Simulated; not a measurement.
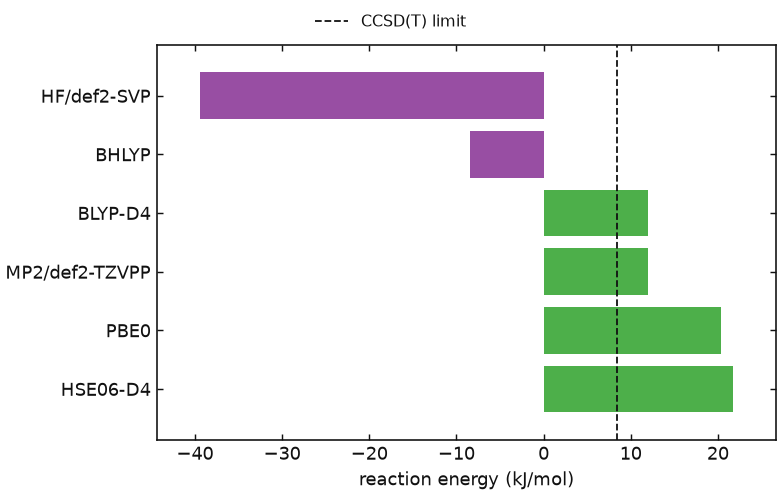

Electronic reaction energy of BSiPNH₇ (B[SiH](N)P) + CH₄SSi (C1[SiH2]S1) → BSiNH₆ (B[SiH2]N) + CH₅PSSi (P[SiH]1CS1) (SMILES in brackets) at several levels (functionals in def2-TZVPP unless a basis is named), isolated molecules at PBE0-D4 triple-zeta geometries, minima by their frequencies, no zero-point or thermal terms. The line is frozen-core CCSD(T) at the basis limit (MP2 extrapolated from triple and quadruple zeta, plus CCSD(T) less MP2 in a smaller set). No dispersion term is added to BHLYP and PBE0. The distance of HF/def2-SVP and MP2/def2-TZVPP to the limit includes basis error.

### What range do the values span, the line included?

From −39.4 kJ/mol (HF/def2-SVP) to 21.8 kJ/mol (HSE06-D4).

### Which level comes closest to the line (CCSD(T) limit), and which misses most?

Closest BLYP-D4 (12.0 kJ/mol) and MP2/def2-TZVPP (12.0 kJ/mol), against 8.4 kJ/mol; farthest HF/def2-SVP (−39.4 kJ/mol).
